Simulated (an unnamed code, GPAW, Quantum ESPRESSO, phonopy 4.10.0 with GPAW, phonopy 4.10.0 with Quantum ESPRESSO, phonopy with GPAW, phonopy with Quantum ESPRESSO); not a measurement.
## PbO2 (P-3m1): what a setting does to phonons from forces

Wanted: convergence of finite-displacement phonons of PbO2 (P-3m1).

Program: Quantum ESPRESSO 7.5. Level of theory: DFT LDA, scalar-relativistic, plane waves, JTH PAW pseudopotentials (first level). Results are calculated unless marked as measured.

## (1) Set-up

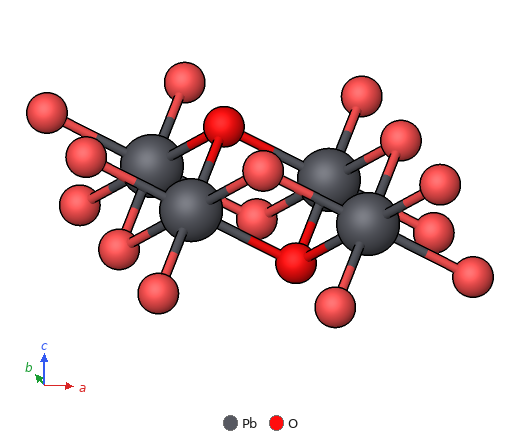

Start, viewed slightly off an axis; lead dark grey, oxygen red. Some periodic images of atoms are drawn too.

The cell holds 3 atoms: 1 Pb and 2 O. Cell: a = 3.470 Å, b = 3.470 Å, c = 20.000 Å, α = 90.0°, β = 90.0°, γ = 120.0°. Vacuum lies along c.

## (2) A first look

A cheap run with smearing and empty bands tells whether the crystal has a gap, which sets the smearing width and the k meshes later on.

This step: DFT LDA, scalar-relativistic, plane waves, PAW; PAW set soft_1 (unnamed code).

input.yaml reads:

```yaml
crystal:
  lattice:
    - [3.47, 0.0, 0.0]
    - [-1.735, 3.00511, 0.0]
    - [0.0, 0.0, 20.0]
  atoms:
    - { symbol: Pb, position: [0.0, 0.0, 0.5] }
    - { symbol: O, position: [0.333333, 0.666667, 0.55635] }
    - { symbol: O, position: [0.666667, 0.333333, 0.44365] }
kpoints:
  mp_grid: { grid: [6, 6, 1] }
hamiltonian:
  xc: lda
  pseudopotentials: { kind: paw, paw: { folder: soft_1 }, xc_functional: pbe }
scf:
  occupations: { method: gaussian, width: 0.1 }
output:
  forces: true
  stress: true
  eigenvalues: true
```

Command:

```sh
$ dft run input.yaml --threads 4 --pin off --max-ram 9216MiB --backend cpu --events-out ev --progress --plain --runs-dir out
```

Numbers of over 12 decimals in the logs are rounded to 6 here.

Log:

```text
Warning: the atoms were moved onto the symmetric positions of the space group found under crystal.symmetry.tolerance 1.0e-5 (fractional; no operation is sought that the atoms, as they stand in a round, miss by more than twice it, and no atom is moved by as much as it), and the run uses the moved positions. Before a round's move an operation carried an atom to 3.47e-6 Å from where it should land, the largest such dist [...]
Engine: dft, aarch64-unknown-linux-gnu
Pseudopotentials: kind: paw
Pseudopotential: Pb, paw, valence charge 14, recommended cutoff 420 eV (normal), soft_1/Pb.paw
Pseudopotential: O, paw, valence charge 6, recommended cutoff 420 eV (normal), soft_1/O.paw
Functional definition: SPW92
  exchange = slater_x
  correlation = pw_c
Crystal: 3 atoms, lattice volume = 208.555 Å³
Basis set: ecut = 420 eV, 4069 PW (Γ)
Bands: 17, of which v1, the nominal top of the filled ones, is band 13 counted from 1 (12 counted from 0)
[...]
E_core_change = 0.116219  (= ΣΔE_core)
  E_smearing   = -0.000000  (= −TS)
  E_closure    = 0.000000  (closes the sum)
  Σ components = -12711.322343   (vs F -12711.322343, Δ=0.00e0)
--- Forces (eV/Å), atoms counted from 1 ---
  atom   1  Pb    -0.00000000     0.00000000     0.00000000
  atom   2  O     -0.00000000     0.00000000    -1.33506887
  atom   3  O      0.00000000    -0.00000000     1.33506887
  max |Σ_I F_I| component: 2.22e-16 eV/Å
--- Stress (GPa, compression-positive) ---
       -3.644668      -0.000000      -0.000000
        0.000000      -3.644668       0.000000
       -0.000000       0.000000      -2.313972
  P = ⅓ Tr σ = -3.2011 GPa (-32.011 kbar)
--- Band table (eV; the first three rows and the last of 7) ---
  k-point 0: bands = [... 9 lower, -6.2824, -5.6770, -5.6075, -5.6075, -4.2027, -0.5172, 2.9081, 3.1471]
  k-point 1: bands = [... 9 lower, -6.6129, -6.0699, -5.5647, -5.5171, -3.5337, 0.3010, 2.7156, 3.5963]
  k-point 2: bands = [... 9 lower, -7.2163, -6.3005, -5.5028, -5.3663, -2.7942, 0.9206, 2.6862, 4.6534]
  k-point 6: bands = [... 9 lower, -8.0008, -7.3586, -5.3779, -5.3779, -2.1833, 2.9770, 2.9770, 3.1618]
[key lines of the parts left out:]
SCF converged after 7 iterations
Free energy (F): -12711.322343 eV
Fermi energy:    -4.728457 eV
```

Elapsed: 0.59 s, on 4 threads of Arm Neoverse V2, shared host; peak memory 0.37 GiB; 1.8 s of CPU time.

Worked out from the results:

| Property | Result |
| --- | --- |
| gap on the k-mesh | 1.075 eV |
| area per atom | 3.476 Å² |

A gap of 1.1 eV opens on this mesh, so the crystal is taken as an insulator.

## (3) The level's own cell, Quantum ESPRESSO LDA

A level has its own equilibrium cell, which is sought here; levels that aren't relaxed below take the first one's cell. Plane waves with JTH PAW potentials: the basis doesn't move with the atoms and converges with the cutoff.

This step: DFT LDA, scalar-relativistic, plane waves, JTH PAW pseudopotentials (Quantum ESPRESSO 7.5).

relax.py reads:

```python
import os
import numpy as np
from ase.io import read, write
from ase.calculators.espresso import Espresso, EspressoProfile
from ase.constraints import FixSymmetry
from ase.optimize import BFGS
from ase.filters import FrechetCellFilter

def calculator(label):
    return Espresso(profile=EspressoProfile(command='mpirun -n 4 pw.x -nk 4', pseudo_dir=os.path.abspath('pseudo')), directory=label,
                    pseudopotentials={'Pb': 'Pb.upf', 'O': 'O.upf'}, kpts=(9, 9, 1),
                    input_data=dict(ecutwfc=68.0, ecutrho=340.0, occupations='smearing', smearing='gaussian', degauss=0.002, conv_thr=1e-10,
                                    mixing_beta=0.7, electron_maxstep=200, tprnfor=True, tstress=True, disk_io='none'))

atoms = read('POSCAR')
atoms.set_constraint(FixSymmetry(atoms, symprec=1e-3))
atoms.calc = calculator('relax')
opt = BFGS(FrechetCellFilter(atoms, mask=[1, 1, 0, 0, 0, 1]), trajectory='relax.traj')
if not opt.run(fmax=0.002, steps=80):
    raise RuntimeError('relaxation not converged')
print('cell', atoms.cell.cellpar().round(4), 'volume per atom', round(atoms.get_volume() / len(atoms), 4))
```

POSCAR reads:

```
Pb O 
 1.0000000000000000
     3.4700000000000002    0.0000000000000000    0.0000000000000000
    -1.7350000000000001    3.0051100000000002    0.0000000000000000
     0.0000000000000000    0.0000000000000000   20.0000000000000000
 Pb  O  
   1   2
Direct
  0.0000000000000000  0.0000000000000000  0.5000000000000000
  0.3333330000000000  0.6666670000000000  0.5563500000000000
  0.6666670000000001  0.3333330000000000  0.4436500000000000
```

Command:

```sh
$ python relax.py
```

Log:

```text
[banners, grids, parts of the stress and lines that vanish by symmetry left out]
[clock times left out]
Step          Energy          fmax
BFGS:    0   -12647.066973        1.571972
BFGS:    1   -12647.177359        1.313190
BFGS:    2   -12647.360208        0.478617
BFGS:    3   -12647.381383        0.097089
[...]
BFGS:    7   -12647.381956        0.008636
BFGS:    8   -12647.381947        0.000992
cell [  3.3439   3.3439  20.      90.      90.     120.    ] volume per atom 64.5565
```

Relaxation path:

| step | energy less that of the first step (eV) | largest force (eV/Å) | volume (Å³) |
| --- | --- | --- | --- |
| 1 | 0.0000 | 1.3289 | 208.55 |
| 2 | -0.1104 | 1.1039 | 205.46 |
| 3 | -0.2932 | 0.4213 | 190.60 |
| 4 | -0.3144 | 0.0662 | 194.50 |
| 5 | -0.3150 | 0.0046 | 193.87 |
| 6 | -0.3150 | 0.0080 | 193.83 |
| 7 | -0.3150 | 0.0105 | 193.75 |
| 8 | -0.3150 | 0.0086 | 193.71 |
| 9 | -0.3150 | 0.0010 | 193.67 |

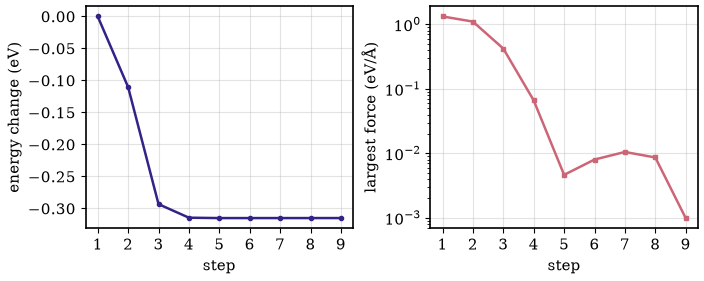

Energy and largest force along the relaxation.

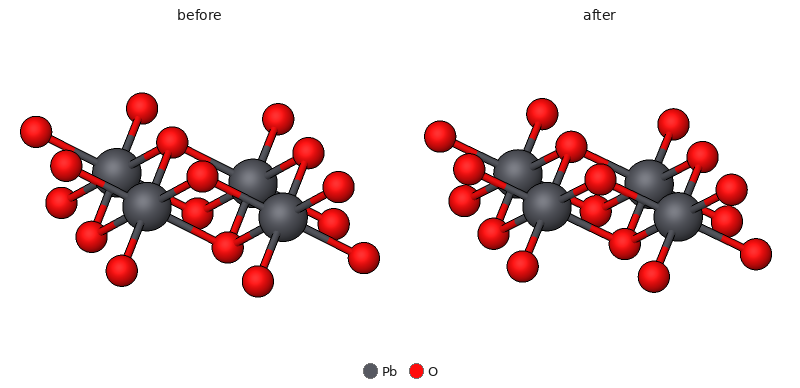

Before and after, at one scale.

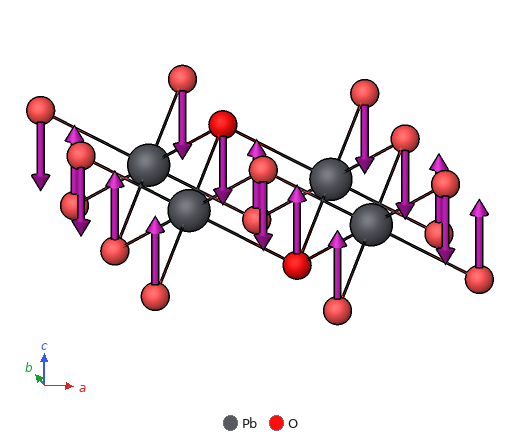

Displacements in the relaxation, exaggerated, measured against the changing cell; the longest in the cell stands for 0.09 Å. Some periodic images of atoms are drawn too.

| cell as run | before | after | change |
| --- | --- | --- | --- |
| a (Å) | 3.470 | 3.344 | -3.6 % |
| b (Å) | 3.470 | 3.344 | -3.6 % |

The atoms that moved most (Å, along periodic axes as changes of fractional coordinates times the final cell, across vacuum about the mean position):

| atom | dx | dy | dz | length |
| --- | --- | --- | --- | --- |
| O3 | 0.000 | 0.000 | 0.090 | 0.090 |
| O2 | 0.000 | 0.000 | -0.090 | 0.090 |

Final coordinates:

```cif
data_structure
_symmetry_space_group_name_H-M 'P 1'
_symmetry_Int_Tables_number 1
_cell_length_a 3.3439
_cell_length_b 3.3439
_cell_length_c 20.0000
_cell_angle_alpha 90.000
_cell_angle_beta 90.000
_cell_angle_gamma 120.000
_cell_volume 193.67
loop_
_atom_site_label
_atom_site_type_symbol
_atom_site_fract_x
_atom_site_fract_y
_atom_site_fract_z
_atom_site_occupancy
Pb1 Pb 0.00000 0.00000 0.50000 1
O2 O 0.33333 0.66667 0.55183 1
O3 O 0.66667 0.33333 0.44817 1
```

Numbers from this step:

```
area per atom : 3.228 Å²
```

The cutoff is raised for this step, since the stress converges more slowly than the forces and a low one would shrink the cell.

## (4) Forces on displaced atoms, Quantum ESPRESSO LDA (own cell)

At the zone centre all cells move alike, so single atoms of the unit cell are moved, by 0.02 Å along the few directions that symmetry leaves unlike. A plane-wave run of another program serves as the yardstick of the series.

forces.py reads:

```python
import os
import numpy as np
from ase.io import read, write
from ase.calculators.espresso import Espresso, EspressoProfile
from glob import glob

def calculator(label):
    return Espresso(profile=EspressoProfile(command='mpirun -n 4 pw.x -nk 4', pseudo_dir=os.path.abspath('pseudo')), directory=label,
                    pseudopotentials={'Pb': 'Pb.upf', 'O': 'O.upf'}, kpts=(9, 9, 1),
                    input_data=dict(ecutwfc=50.0, ecutrho=250.0, occupations='smearing', smearing='gaussian', degauss=0.002, conv_thr=1e-10,
                                    mixing_beta=0.7, electron_maxstep=200, tprnfor=True, tstress=False, disk_io='none'))

forces = []
for name in sorted(glob('POSCAR-*')):
    atoms = read(name, format='vasp')
    atoms.calc = calculator(name.replace('POSCAR', 'disp'))
    forces.append(atoms.get_forces())
    print(name, 'energy', round(atoms.get_potential_energy(), 6), 'eV  largest force', round(float(abs(forces[-1]).max()), 5), 'eV/A', flush=True)
np.save('forces.npy', np.array(forces))
```

POSCAR reads:

```
Pb O 
 1.0000000000000000
     3.3438776295916610    0.0000000000000000    0.0000000000000000
    -1.6719388147958305    2.8958829743728698    0.0000000000000000
     0.0000000000000000    0.0000000000000000   20.0000000000000000
 Pb  O  
   1   2
Direct
  0.0000000000000000  0.0000000000000000  0.5000000000000000
  0.3333333333333334  0.6666666666666667  0.5518258000000000
  0.6666666666666666  0.3333333333333334  0.4481742000000001
```

displace.py reads:

```python
import phonopy
from phonopy.interface.calculator import read_crystal_structure, write_supercells_with_displacements

cell, info = read_crystal_structure('POSCAR', interface_mode='vasp')
ph = phonopy.Phonopy(cell, supercell_matrix=[1, 1, 1], primitive_matrix='P')
ph.generate_displacements(distance=0.02, is_diagonal=False)
write_supercells_with_displacements('vasp', ph.supercell, ph.supercells_with_displacements)
ph.save('phonopy_disp.yaml')
print(len(ph.supercells_with_displacements), 'displaced supercells of', len(ph.supercell), 'atoms')
```

Command:

```sh
$ python displace.py
$ python forces.py
```

Log:

```text
POSCAR-001 energy -12647.312116 eV  largest force 0.23376 eV/A
POSCAR-002 energy -12647.310612 eV  largest force 0.38402 eV/A
POSCAR-003 energy -12647.313071 eV  largest force 0.13801 eV/A
POSCAR-004 energy -12647.312514 eV  largest force 0.19812 eV/A
POSCAR-005 energy -12647.31232 eV  largest force 0.2089 eV/A
```

The largest force components lie between 0.14 and 0.38 eV/Å. The forces are taken at 50 Ry, well under the cutoff of the relaxation, so they carry a larger basis error.

## (5) From forces to phonons, Quantum ESPRESSO LDA (own cell)

Forces over shifts give the constants, symmetry fills in the rest, and the drift of the forces is removed so that the acoustic modes vanish at Γ.

phonons.py reads:

```python
import numpy as np
import phonopy

ph = phonopy.load('phonopy_disp.yaml', produce_fc=False, is_nac=False)
f = np.load('forces.npy')
ph.forces = f - f.mean(axis=1, keepdims=True)
ph.produce_force_constants()
ph.symmetrize_force_constants()
ph.run_qpoints([[0, 0, 0]])
print('THz', np.round(ph.qpoints.frequencies[0], 3))
ph.set_irreps([0, 0, 0], degeneracy_tolerance=0.05)
ph.show_irreps()
```

Command:

```sh
$ python phonons.py
```

Log:

```text
THz [-0.     0.     0.    10.151 10.151 11.026 11.026 12.811 13.013]

-------------------------------
  Irreducible representations
-------------------------------
q-point: [0. 0. 0.]
Point group: -3m
Point group at q-point: -3m

Original rotation matrices:

     1         2         3         4         5         6
 --------  --------  --------  --------  --------  --------
  1  0  0  -1  0  0   0 -1  0   0  1  0  -1  1  0   1 -1  0
  0  1  0   0 -1  0   1 -1  0  -1  1  0  -1  0  0   1  0  0
  0  0  1   0  0 -1   0  0  1   0  0 -1   0  0  1   0  0 -1

     7         8         9        10        11        12
 --------  --------  --------  --------  --------  --------
  0  1  0   0 -1  0   1 -1  0  -1  1  0  -1  0  0   1  0  0
  1  0  0  -1  0  0   0 -1  0   0  1  0  -1  1  0   1 -1  0
  0  0 -1   0  0  1   0  0 -1   0  0  1   0  0 -1   0  0  1

Transformation matrix:

 1.000  0.000  0.000
 0.000  1.000  0.000
 0.000  0.000  1.000

Rotation matrices after transformation matrix:

     E         i        C3        S6        C3        S6
 --------  --------  --------  --------  --------  --------
  1  0  0  -1  0  0   0 -1  0   0  1  0  -1  1  0   1 -1  0
  0  1  0   0 -1  0   1 -1  0  -1  1  0  -1  0  0   1  0  0
  0  0  1   0  0 -1   0  0  1   0  0 -1   0  0  1   0  0 -1

    C2'       sgd       C2'       sgd       C2'       sgd
 --------  --------  --------  --------  --------  --------
  0  1  0   0 -1  0   1 -1  0  -1  1  0  -1  0  0   1  0  0
  1  0  0  -1  0  0   0 -1  0   0  1  0  -1  1  0   1 -1  0
  0  0 -1   0  0  1   0  0 -1   0  0  1   0  0 -1   0  0  1

Character table:

  1 (  -0.000): Not found. Try adjusting tolerance value in IRREPS.
    ( 3,   0.0) ( 3, 180.0) ( 0,   0.0) ( 0,   0.0) ( 0,   0.0) ( 0,   0.0)
    ( 1, 180.0) ( 1,   0.0) ( 1, 180.0) ( 1,   0.0) ( 1, 180.0) ( 1,   0.0)

  4 (  10.151): Eu
    ( 2,   0.0) ( 2, 180.0) ( 1, 180.0) ( 1,   0.0) ( 1, 180.0) ( 1,   0.0)
    ( 0,   0.0) ( 0,   0.0) ( 0,   0.0) ( 0,   0.0) ( 0,   0.0) ( 0,   0.0)

  6 (  11.026): Eg
    ( 2,   0.0) ( 2,   0.0) ( 1, 180.0) ( 1, 180.0) ( 1, 180.0) ( 1, 180.0)
    ( 0,   0.0) ( 0,   0.0) ( 0,   0.0) ( 0,   0.0) ( 0,   0.0) ( 0,   0.0)

  8 (  12.811): A1g
    ( 1,   0.0) ( 1,   0.0) ( 1,   0.0) ( 1,   0.0) ( 1,   0.0) ( 1,   0.0)
    ( 1,   0.0) ( 1,   0.0) ( 1,   0.0) ( 1,   0.0) ( 1,   0.0) ( 1,   0.0)

  9 (  13.013): A2u
    ( 1,   0.0) ( 1, 180.0) ( 1,   0.0) ( 1, 180.0) ( 1,   0.0) ( 1, 180.0)
    ( 1, 180.0) ( 1,   0.0) ( 1, 180.0) ( 1,   0.0) ( 1, 180.0) ( 1,   0.0)
```

Numbers from this step:

```
highest optical zone-centre mode (no LO-TO term) : 434.1 cm⁻¹
lowest optical zone-centre mode                  : 338.6 cm⁻¹
```

No LO-TO term; unit eigenvectors of the mass-weighted matrix. Modes at Γ, with each element's share of the kinetic energy:

| mode | frequency (cm⁻¹) | Pb % | O % |
| --- | --- | --- | --- |
| 1 | 0.0 | 87 | 13 |
| 2 | 0.0 | 87 | 13 |
| 3 | 0.0 | 87 | 13 |
| 4 | 338.6 | 13 | 87 |
| 5 | 338.6 | 13 | 87 |
| 6 | 367.8 | 0 | 100 |
| 7 | 367.8 | 0 | 100 |
| 8 | 427.3 | 0 | 100 |
| 9 | 434.1 | 13 | 87 |

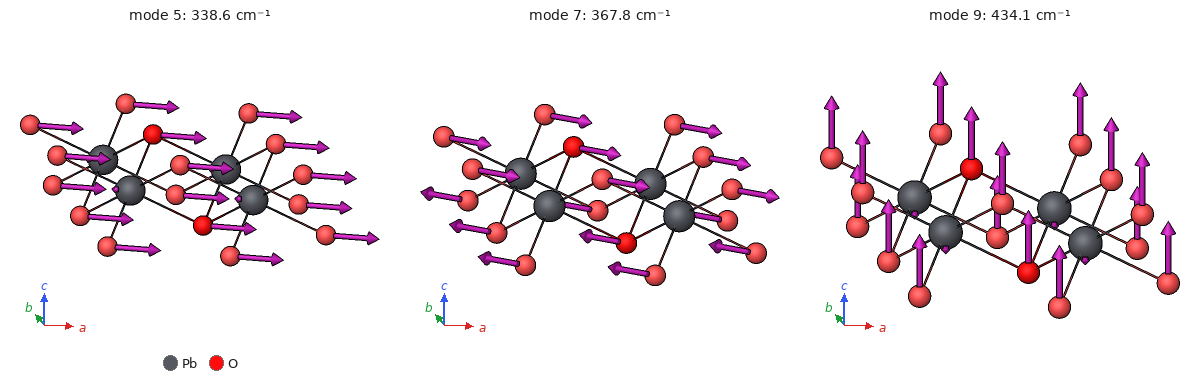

Displacement patterns of modes 5, 7 and 9 at Γ; arrows are exaggerated. Some periodic images of atoms are drawn too.

The lowest optical mode at Γ lies at 339 cm⁻¹.

## (6) Displaced cells, k mesh 12×12×1

Forces are sums over the zone, so the k mesh is scanned at a fixed cell. Plane waves don't move with the atoms and converge with the cutoff; the PAW setups add fixed atomic parts.

This step: DFT LDA, scalar-relativistic, plane waves, GPAW PAW setups (GPAW 26.7.0).

forces.py reads:

```python
import os
import numpy as np
from ase.io import read, write
from gpaw import GPAW, PW, FermiDirac
from glob import glob
from ase.parallel import parprint, world

def calculator(label):
    return GPAW(mode=PW(650), xc='LDA', kpts={'size': (12, 12, 1), 'gamma': True}, occupations=FermiDirac(0.01),
                convergence={'forces': 1e-4, 'density': 1e-7}, maxiter=200, txt=label + '.txt')

forces = []
for name in sorted(glob('POSCAR-*')):
    atoms = read(name, format='vasp')
    atoms.calc = calculator(name.replace('POSCAR', 'disp'))
    forces.append(atoms.get_forces())
    parprint(name, 'energy', round(atoms.get_potential_energy(), 6), 'eV  largest force', round(float(abs(forces[-1]).max()), 5), 'eV/A', flush=True)
if world.rank == 0:
    np.save('forces.npy', np.array(forces))
```

POSCAR is that of step 4.

displace.py is that of step 4.

Command:

```sh
$ python displace.py
$ mpirun -n 4 gpaw python forces.py
```

Log:

```text
POSCAR-001 energy -18.566831 eV  largest force 0.22536 eV/A
POSCAR-002 energy -18.565232 eV  largest force 0.38517 eV/A
POSCAR-003 energy -18.567738 eV  largest force 0.1347 eV/A
POSCAR-004 energy -18.564526 eV  largest force 0.32846 eV/A
POSCAR-005 energy -18.56953 eV  largest force 0.19306 eV/A
```

The largest force components lie between 0.13 and 0.39 eV/Å.

## (7) Force constants by phonopy, k mesh 12×12×1

phonons.py is that of step 5.

Command:

```sh
$ python phonons.py
```

Log:

```text
THz [-0.     0.     0.     9.967  9.967 10.942 10.942 12.866 13.036]

-------------------------------
  Irreducible representations
-------------------------------
q-point: [0. 0. 0.]
Point group: -3m
Point group at q-point: -3m

Original rotation matrices:

     1         2         3         4         5         6
 --------  --------  --------  --------  --------  --------
  1  0  0  -1  0  0   0 -1  0   0  1  0  -1  1  0   1 -1  0
  0  1  0   0 -1  0   1 -1  0  -1  1  0  -1  0  0   1  0  0
  0  0  1   0  0 -1   0  0  1   0  0 -1   0  0  1   0  0 -1

     7         8         9        10        11        12
 --------  --------  --------  --------  --------  --------
[...]
Transformation matrix:

 1.000  0.000  0.000
 0.000  1.000  0.000
 0.000  0.000  1.000

Rotation matrices after transformation matrix:

     E         i        C3        S6        C3        S6
 --------  --------  --------  --------  --------  --------
[...]
C2'       sgd       C2'       sgd       C2'       sgd
 --------  --------  --------  --------  --------  --------
[...]
1  0  0  -1  0  0   0 -1  0   0  1  0  -1  1  0   1 -1  0
  0  0 -1   0  0  1   0  0 -1   0  0  1   0  0 -1   0  0  1

Character table:

  1 (  -0.000): Not found. Try adjusting tolerance value in IRREPS.
    ( 3,   0.0) ( 3, 180.0) ( 0,   0.0) ( 0,   0.0) ( 0,   0.0) ( 0,   0.0)
    ( 1, 180.0) ( 1,   0.0) ( 1, 180.0) ( 1,   0.0) ( 1, 180.0) ( 1,   0.0)

  4 (   9.967): Eu
    ( 2,   0.0) ( 2, 180.0) ( 1, 180.0) ( 1,   0.0) ( 1, 180.0) ( 1,   0.0)
[...]
6 (  10.942): Eg
[...]
8 (  12.866): A1g
[...]
9 (  13.036): A2u
    ( 1,   0.0) ( 1, 180.0) ( 1,   0.0) ( 1, 180.0) ( 1,   0.0) ( 1, 180.0)
    ( 1, 180.0) ( 1,   0.0) ( 1, 180.0) ( 1,   0.0) ( 1, 180.0) ( 1,   0.0)
```

The highest optical mode goes from 434.1 cm⁻¹ in the first run to 434.8 cm⁻¹ in the same cell.

## (8) The two compared: Quantum ESPRESSO LDA JTH PAW 50 (own cell) and GPAW LDA 650, k 12x12x1

Modes are matched by rank at each shared wavevector, so modes of unlike symmetry can be paired where their order differs.

Numbers from this step:

```
root-mean-square difference : 3.98 cm⁻¹
largest difference          : 6.13 cm⁻¹
```

Mode numbers are those of the first run; the acoustic modes at Γ are left out. Frequencies side by side, by row:

| q (reciprocal lattice) | mode | Quantum ESPRESSO LDA JTH PAW 50 (own cell) (cm⁻¹) | GPAW LDA 650, k 12x12x1 (cm⁻¹) |
| --- | --- | --- | --- |
| 0 0 0 | 4 | 338.6 | 332.5 |
| 0 0 0 | 5 | 338.6 | 332.5 |
| 0 0 0 | 6 | 367.8 | 365 |
| 0 0 0 | 7 | 367.8 | 365 |
| 0 0 0 | 8 | 427.3 | 429.2 |
| 0 0 0 | 9 | 434.1 | 434.8 |

The largest difference on the solved modes is 6.1 cm⁻¹, 1.4 % of the first level's highest frequency, between 339 and 332 cm⁻¹ as paired by rank.

## (9) Displaced cells, k mesh 3×3×1

forces.py, as its differences from that of step 6:

```diff
@@ -8,3 +8,3 @@
 def calculator(label):
-    return GPAW(mode=PW(650), xc='LDA', kpts={'size': (12, 12, 1), 'gamma': True}, occupations=FermiDirac(0.01),
+    return GPAW(mode=PW(650), xc='LDA', kpts={'size': (3, 3, 1), 'gamma': True}, occupations=FermiDirac(0.01),
                 convergence={'forces': 1e-4, 'density': 1e-7}, maxiter=200, txt=label + '.txt')
```

POSCAR is that of step 6.

displace.py is that of step 6.

Command:

```sh
$ python displace.py
$ mpirun -n 4 gpaw python forces.py
```

Log:

```text
POSCAR-001 energy -18.491522 eV  largest force 0.22311 eV/A
POSCAR-002 energy -18.490022 eV  largest force 0.37292 eV/A
POSCAR-003 energy -18.492404 eV  largest force 0.16596 eV/A
POSCAR-004 energy -18.488409 eV  largest force 0.36633 eV/A
POSCAR-005 energy -18.495035 eV  largest force 0.18683 eV/A
```

The largest force components lie between 0.17 and 0.37 eV/Å.

(Part 1 of 2 ends here.)

[Host names and launcher messages were left out of these logs when they were recorded.]

[Logs are printed without paths, hosts, clocks, repeated set-up lines and the standing remarks that a program may print on its own settings, such as how far it seeks lower states.]

[Hosts, paths, dates, database ids (printed as entryN), source tags and the programs' standing remarks are cut or masked in the printed files.]
